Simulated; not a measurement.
**CH4F3HfN: single-point calculation**

System: CH4F3HfN, SMILES C[NH][Hf]([F])([F])[F].
Method: RKS r2SCAN0/def2-TZVPPP.

The geometry comes from this level: PBE0-D4/def2-TZVP.

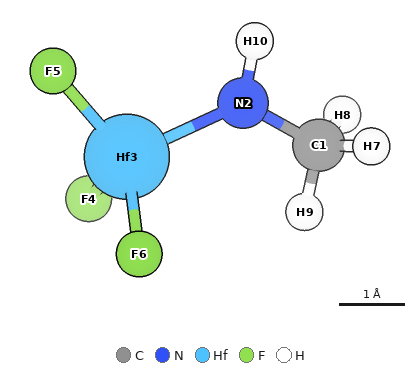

The input geometry (ball-and-stick view, seen at a tilt; atoms are numbered from 1 in the order of the input). Sticks mark near contacts. Bond lengths as drawn: C–H 1.09 to 1.10 Å, C–N 1.45 Å, F–Hf 1.91 Å, Hf–N 2.01 Å and H–N 1.01 Å.

## The input
```yaml
crystal:
  periodic: [false, false, false]
  atoms:
    - {symbol: C, position_ang: [0.368897, -1.190695, 0.890616]}
    - {symbol: N, position_ang: [0.631771, -0.269699, -0.200695]}
    - {symbol: Hf, position_ang: [-0.560759, 1.236060, -0.794322]}
    - {symbol: F, position_ang: [-2.266710, 0.504281, -1.256607]}
    - {symbol: F, position_ang: [0.298566, 2.097348, -2.263866]}
    - {symbol: F, position_ang: [-0.835904, 2.405381, 0.694472]}
    - {symbol: H, position_ang: [1.133114, -1.131164, 1.672921]}
    - {symbol: H, position_ang: [0.305837, -2.228842, 0.547323]}
    - {symbol: H, position_ang: [-0.589117, -0.954454, 1.364315]}
    - {symbol: H, position_ang: [1.514316, -0.468226, -0.654156]}
basis:
  gaussian: {orbitals: def2-TZVPPP, fitting: {mean_field: cc-pVTZ-jkfit}}
hamiltonian: {xc: {name: r2SCAN0}}
scf: {lower_state_search: full}
output: {forces: true}
```

Hardware: 4 threads of Arm Neoverse V2, 23 GiB of memory available, shared host.

Launched with:
```bash
dft run in.yaml --threads 4 --pin off --events-out ev --progress --plain --max-ram 11315MiB
```

## Output
```
Error: [file] can't be read: No such file or directory (os error 2)
```

## What the run reported

- outcome: refused by the program

## What went wrong

This input holds a deliberate fault: basis. The program refused the input: “[file] can't be read: No such file or directory (os error 2)”

The run behind this (10 atoms in its input) lasted 0.05 s of wall time on 4 threads of Arm Neoverse V2. The machine was shared, and the program was a development build.
